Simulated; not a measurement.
# Quasiparticle gap of BAs (honeycomb bilayer)

How far does one-shot GW move the HSE06 gap of BAs (honeycomb bilayer)?

Program: the unnamed code. Level of theory: HSE06, then G0W0 on it, plane waves, PAW. Results are calculated unless marked as measured.

### Step 1. The structure

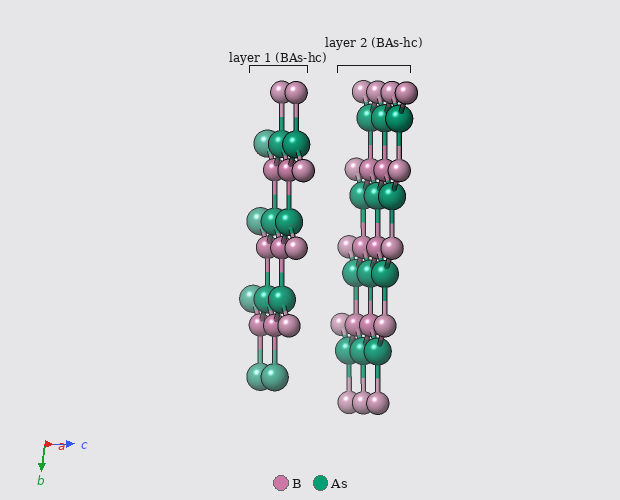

The starting structure, seen from the side, with the c axis across the page (boron pink, arsenic teal). 2×3×1 cells are drawn. Some periodic images of atoms are drawn too.

The cell holds 4 atoms: 2 B and 2 As. Its edges and angles: a = 3.372 Å, b = 3.372 Å, c = 30.500 Å, α = 90.0°, β = 90.0°, γ = 120.0°. Regions: layer 1 (BAs-hc), 2 atoms (1 B and 1 As); layer 2 (BAs-hc), 2 atoms (1 B and 1 As). Vacuum lies along c.

The structure was relaxed with PBE-D3(BJ). The runs that relaxed it are not among those shown. The Coulomb interaction is cut off across the vacuum.

The logs state that the PAW files were generated under PBE.

### Step 2. HSE06 levels on the mesh and at listed points

HSE06 mixes in a quarter of exact exchange at short range.

This step: DFT, HSE06, plane waves, PAW; PAW set soft_1.

The input, input.yaml:

```yaml
crystal:
  lattice:
    - [3.3724150749, 0.0, 0.0]
    - [-1.6862075375, 2.920597127, 0.0]
    - [0.0, 0.0, 30.5]
  atoms:
    - { symbol: B, position: [0.3333333333, 0.6666666667, 0.4401952518] }
    - { symbol: As, position: [0.6666666667, 0.3333333333, 0.4402614248] }
    - { symbol: B, position: [0.3333333333, 0.6666666667, 0.5598047482] }
    - { symbol: As, position: [0.0, 0.0, 0.5597385752] }
  periodic: [true, true, false]
kpoints:
  mp_grid: { grid: [6, 6, 1] }
  band_path:
    path: [[0.0, 0.0, 0.0], [0.5, 0.0, 0.0], [0.3333333333, 0.3333333333, 0.0]]
    npoints: 1
hamiltonian:
  xc: hse06
  pseudopotentials: { kind: paw, paw: { folder: soft_1 } }
scf:
  occupations: { method: fixed }
  n_extra_bands: 5
output:
  eigenvalues: true
```

Launch:

```bash
$ dft run input.yaml --threads 4 --pin off --max-ram 17510MiB --backend cpu --events-out ev --progress --plain --runs-dir out
```

Numbers of over 12 decimals in the logs are rounded to 6 here.

The program printed:

```text
scf.n_extra_bands = 5 over 18 filled bands (N_el = 36.0): the run solves 23 bands
Engine: dft, aarch64-unknown-linux-gnu
Pseudopotentials: kind: paw
Pseudopotential: B, paw, valence charge 3, recommended cutoff 420 eV (normal), soft_1/B.paw
Pseudopotential: As, paw, valence charge 15, recommended cutoff 420 eV (normal), soft_1/As.paw
Functional definition: HSE06
  parameter a = 0.25
  parameter omega = 0.11/bohr
  exchange = pbe_x - a*pbe_x_sr(omega) + a*exact_x_sr(omega)
  correlation = pbe_c
davidson cushion auto → on  (no smearing: the cushion is to keep the highest requested band from converging to the state above it; pin scf.eigensolver.cushion to override)
Crystal: 4 atoms, lattice volume = 300.409 Å³
Basis set: ecut = 420 eV, 5897 PW (Γ)
Bands: 23, of which v1, the nominal top of the filled ones, is band 18 counted from 1 (17 counted from 0)
Symmetry: 12 space group operations
Space group: P-3m1 (ITA 164), of the structure as read, at distance tolerance 6.7e-5 Å
k-points: 7 of 36
Non-local potential: B, projectors of the file, l = 0: 2, l = 1: 2, l = 2: 1
Non-local potential: As, projectors of the file, l = 0: 2, l = 1: 2, l = 2: 3, l = 3: 1
PAW form: soft (Blöchl's): semilocal exchange-correlation on the pseudo side does not see the compensation charge
PAW frozen core: B, regenerated for the run's functional, and the local potential with it (the file was generated under x = pbe(κ = 0.804, μ = 0.219515), c = pbe(β = 0.066725))
PAW frozen core: As, regenerated for the run's functional, and the local potential with it (the file was generated under x = pbe(κ = 0.804, μ = 0.219515), c = pbe(β = 0.066725))
PAW one-centre angular grid: B, 110 points (default); XC on 64 Gauss nodes
PAW one-centre angular grid: As, 590 points (default); XC on 64 Gauss nodes
Initial density: superposition of atomic densities (neutral atoms: chi_scale 0, normalization atom)
Initial wavefunctions: pseudopotential atomic-orbital guess
Functional: x = pbe(κ = 0.804, μ = 0.219515), c = pbe(β = 0.066725), warm-up for x = pbe(κ = 0.804, μ = 0.219515) + 0.25 (exact − pbe) at short range (hse, ω = 0.207870 Å⁻¹), c = pbe(β = 0.066725); HSE06 as pw.x's `hse` composes it (authors' and Libxc's form: `xc: wpbeh`)
iter 1 solved again at ethr=1.18e-2 eV; its pass at ethr=1.00e-1 eV (dr2=4.24e0 eV) is discarded
SCF iter   1: F=—  HF=-10023.880577 eV  |F-HF|=—  |Δ(HF+E_count)|=         —  Δρ=3.25e-2  dr2=4.34e0  ethr=1.18e-2  ⟨swp⟩=4.6  Hψ=936  notcnv=0
preconditioner: auto → none  [insulator: Δε(μ)=0.001 eV  Ē_g=10.398 eV  n_scr=18 (ndim 8)  ℏωp=8.6 eV  f_vac=0.729]
SCF iter   2: F=—  HF=-10022.801292 eV  |F-HF|=—  |Δ(HF+E_count)|=    1.08e0  Δρ=1.49e-2  dr2=7.18e-1  ethr=1.18e-2  ⟨swp⟩=5.1  Hψ=441  notcnv=0  defer=3
SCF iter   3: F=—  HF=-10022.633136 eV  |F-HF|=—  |Δ(HF+E_count)|=   1.68e-1  Δρ=6.26e-3  dr2=7.35e-2  ethr=1.99e-3  ⟨swp⟩=4.0  Hψ=414  notcnv=0  defer=2
iter 4 solved again at ethr=1.90e-5 eV; its pass at ethr=2.04e-4 eV (dr2=6.82e-3 eV) is discarded
SCF iter   4: F=—  HF=-10022.630911 eV  |F-HF|=—  |Δ(HF+E_count)|=   2.23e-3  Δρ=1.19e-3  dr2=7.10e-3  ethr=1.90e-5  ⟨swp⟩=5.7  Hψ=854  notcnv=0  defer=3
SCF iter   5: F=—  HF=-10022.630508 eV  |F-HF|=—  |Δ(HF+E_count)|=   4.03e-4  Δρ=5.36e-4  dr2=3.90e-3  ethr=1.90e-5  ⟨swp⟩=4.6  Hψ=470  notcnv=0  defer=1
SCF iter   6: F=—  HF=-10022.629625 eV  |F-HF|=—  |Δ(HF+E_count)|=   8.83e-4  Δρ=1.94e-4  dr2=7.29e-5  ethr=1.08e-5  ⟨swp⟩=3.7  Hψ=424  notcnv=0  defer=1
SCF iter   7: F=—  HF=-10022.629654 eV  |F-HF|=—  |Δ(HF+E_count)|=   2.91e-5  Δρ=5.16e-5  dr2=7.99e-6  ethr=2.03e-7  ⟨swp⟩=5.1  Hψ=577  notcnv=0  defer=2
SCF iter   8: F=-10022.629654 eV  HF=-10022.629654 eV  |F-HF|=8.22e-8  |Δ(HF+E_count)|=   1.07e-7  Δρ=1.22e-5  dr2=2.77e-7  ethr=2.22e-8  ⟨swp⟩=3.6  Hψ=429  notcnv=0  defer=2
SCF 1 stopped early in 8 iterations: F = -10022.629654 eV  dr2 = 2.77e-7
  greatest PAW one-centre occupation: 0.999 electrons in one spin orbital (limit 2), on the As atom at site 3 (counted from 0), in its partial waves of l = 2
Initial density: handed on by an earlier stage of this run
Initial wavefunctions: those handed on with the density
Functional: x = pbe(κ = 0.804, μ = 0.219515) + 0.25 (exact − pbe) at short range (hse, ω = 0.207870 Å⁻¹), c = pbe(β = 0.066725); HSE06 as pw.x's `hse` composes it (authors' and Libxc's form: `xc: wpbeh`)
Exchange kernel: α = 0.2500, screened, ω = 0.2079 Å⁻¹, Wigner–Seitz truncation, v(0) = 1045.5928 eV·Å³, q-mesh 6×6×1, nearest image of the exchange supercell L = 20.23 Å, pair-density grid 18×18×135, without the augmentation charges, whose exchange is taken in its separable form by FFT convolution over the k-point mesh (sized by the pseudopotential files, 20×20×216 at the most), smooth part of the exact exchange by density-matrix convolution
Frozen-core exchange: fock
[...]
preconditioner: auto → none  [insulator: Δε(μ)=0.668 eV  Ē_g=11.502 eV  n_scr=18 (ndim 8)  ℏωp=8.6 eV  f_vac=0.739]
SCF iter   2: F=—  HF=-10025.184440 eV  |F-HF|=—  |Δ(HF+E_count)|=   1.97e-2  Δρ=1.24e-3  dr2=5.49e-3  ethr=7.69e-9  ⟨swp⟩=8.9  Hψ=976  notcnv=0  defer=9
SCF iter   3: F=—  HF=-10025.184130 eV  |F-HF|=—  |Δ(HF+E_count)|=   3.10e-4  Δρ=4.28e-4  dr2=3.44e-3  ethr=7.69e-9  ⟨swp⟩=9.9  Hψ=967  notcnv=0  defer=4
SCF iter   4: F=—  HF=-10025.193097 eV  |F-HF|=—  |Δ(HF+E_count)|=   8.97e-3  Δρ=4.60e-4  dr2=6.42e-4  ethr=7.69e-9  ⟨swp⟩=8.4  Hψ=943  notcnv=0  defer=13
SCF iter   5: F=—  HF=-10025.192874 eV  |F-HF|=—  |Δ(HF+E_count)|=   2.23e-4  Δρ=9.72e-5  dr2=6.41e-5  ethr=7.69e-9  ⟨swp⟩=6.0  Hψ=736  notcnv=0
SCF iter   6: F=—  HF=-10025.193146 eV  |F-HF|=—  |Δ(HF+E_count)|=   2.73e-4  Δρ=6.90e-5  dr2=4.01e-5  ethr=7.69e-9  ⟨swp⟩=6.1  Hψ=698  notcnv=0  defer=7
SCF iter   7: F=-10025.193136 eV  HF=-10025.193136 eV  |F-HF|=2.07e-7  |Δ(HF+E_count)|=   1.01e-5  Δρ=1.17e-5  dr2=2.90e-6  ethr=7.69e-9  ⟨swp⟩=5.4  Hψ=573  notcnv=0
SCF 2 stopped early in 7 iterations: F = -10025.193136 eV  dr2 = 2.90e-6
hybrid outer 1: dexx = +1.164e-2 eV, tail = 7.00e-5 eV
Exchange kernel: α = 0.2500, screened, ω = 0.2079 Å⁻¹, Wigner–Seitz truncation, v(0) = 1045.5928 eV·Å³, q-mesh 6×6×1, nearest image of the exchange supercell L = 20.23 Å, pair-density grid 18×18×135, without the augmentation charges, whose exchange is taken in its separable form by FFT convolution over the k-point mesh (sized by the pseudopotential files, 20×20×216 at the most), smooth part of the exact exchange by density-matrix convolution
Frozen-core exchange: fock
SCF iter   1: F=—  HF=-10025.193615 eV  |F-HF|=—  |Δ(HF+E_count)|=         —  Δρ=2.70e-5  dr2=1.29e-6  ethr=9.72e-7  ⟨swp⟩=4.0  Hψ=385  notcnv=0
preconditioner: auto → none  [insulator: Δε(μ)=0.634 eV  Ē_g=11.519 eV  n_scr=18 (ndim 8)  ℏωp=8.6 eV  f_vac=0.739]
SCF iter   2: F=—  HF=-10025.193616 eV  |F-HF|=—  |Δ(HF+E_count)|=   1.76e-6  Δρ=1.22e-5  dr2=4.35e-7  ethr=3.06e-9  ⟨swp⟩=5.0  Hψ=671  notcnv=0
SCF iter   3: F=—  HF=-10025.193616 eV  |F-HF|=—  |Δ(HF+E_count)|=   6.68e-8  Δρ=3.98e-6  dr2=2.11e-7  ethr=6.82e-10  ⟨swp⟩=4.1  Hψ=534  notcnv=0
SCF iter   4: F=-10025.193617 eV  HF=-10025.193617 eV  |F-HF|=4.26e-8  |Δ(HF+E_count)|=   1.05e-6  Δρ=4.64e-6  dr2=7.97e-8  ethr=8.72e-11  ⟨swp⟩=5.9  Hψ=646  notcnv=0  defer=10
SCF 3 converged in 4 iterations: F = -10025.193617 eV  dr2 = 7.97e-8
hybrid outer 2: dexx = +1.474e-6 eV, tail = 2.02e-7 eV, Δε = 3.07e-3 eV (about 2.70e-4 eV left of the loop's levels)
NSCF: frozen V_eff on 3 k-points
hybrid SCF converged: 2 outer / 11 inner (+8 warm-up), last move |dexx| = 1.47e-6 eV, tail = 2.02e-7 eV
Stability not checked: this state was not tested for a lower state beside it, because the functional holds exact exchange (a hybrid, or Hartree-Fock), whose exchange loop this test does not read (fock_operator; see scf.lower_state_search)
Free energy (F): -10025.193618 eV
Frozen-core exchange: fock
Harris-Foulkes:  -10025.193618 eV  (|F-HF|=4.26e-8)
Internal energy: -10025.193618 eV  (E = F + TS)
E sigma→0 (E₀):  -10025.193618 eV
Fermi energy:    -5.311426 eV
--- Per-component energies (eV) ---
  E_band       = -1080.139702
  E_kinetic    = 287.228271
  E_local      = -69724.902579  (includes V_loc(G=0)·N_el)
  E_nonlocal   = -771.658174
  E_hartree    = 34837.024864
  E_xc         = -165.719305
  E_vxc        = -178.435534  (∫ρ·V_xc dr)
  E_exx        = -132.651645  (= α·E_x^exact, valence–valence)
  E_paw        = -4088.790186  (= ΣΔE_a)
  E_vpaw       = -101.117186  (= ΣTr[D̂ρ^β])
  E_aug_tail   = 0.000000  (compensation charges beyond the density's cutoff)
  E_ewald      = 29735.820722
  E_core_change = -1.545586  (= ΣΔE_core)
  E_smearing   = -0.000000  (= −TS)
  E_closure    = 0.000000  (closes the sum)
  Σ components = -10025.193618   (vs F -10025.193618, Δ=7.28e-12)
--- Band table (eV; the first three rows and the last of 7) ---
  k-point 0: bands = [... 14 lower, -7.1651, -7.1651, -7.1204, -7.1204, -1.0511, -0.5062, -0.4898, -0.3239, ... 1 higher]
  k-point 1: bands = [... 14 lower, -9.2483, -8.5022, -7.9407, -7.8496, -0.9023, -0.6381, -0.5451, 0.0142, ... 1 higher]
  k-point 2: bands = [... 14 lower, -9.0310, -8.9169, -8.5001, -7.1626, -1.8823, -1.7802, -1.4596, -0.7617, ... 1 higher]
  k-point 6: bands = [... 14 lower, -12.0219, -12.0219, -5.3114, -5.3114, -4.6766, -3.4634, 1.6116, 1.6116, ... 1 higher]
  the weakly bound empty levels are not read free of the cell's end (exact_exchange)
```

Elapsed: 55 s, on 4 threads of Arm Neoverse V1, shared host; peak memory 3.8 GiB; 3.4 min of CPU time.

In the SCF lines HF is the Harris–Foulkes energy and dr2 the Hartree energy of the density residual, in eV; the loop may stop once dr2 is under the threshold and the program's other checks hold. Hψ counts applications of the Hamiltonian.

This step gave:

```yaml
gap: 0.6348 eV
valence_top_at: K
conduction_bottom_at: K
least_direct_gap: 0.6348 eV
cell_height: 30.50 Å
thickness_between_outer_atoms: 3.648 Å
ionisation_potential_top_face: 5.311 eV
electron_affinity_top_face: 4.677 eV
exact_exchange_fraction: 0.25
```

Over mesh and listed points the gap is 0.635 eV, direct, at k = (0.333, 0.333, 0.000).

(Continued in part 2 of 2.)

[Paths, hosts, dates, memory and timing lines, banners, echoed tables and standing remarks are left out of the program output.]

[Logs are printed without paths, hosts, clocks, repeated set-up lines and the standing remarks that a program may print on its own settings, such as how far it seeks lower states.]

[Runs of the session that timed out or met a known fault of the program may be left out.]

[Cells called generated may have been cut or substituted from an entry of the Crystallography Open Database or the Materials Project.]

[Hosts, paths, dates, database ids (printed as entryN), source tags and the programs' standing remarks are cut or masked in the printed files.]
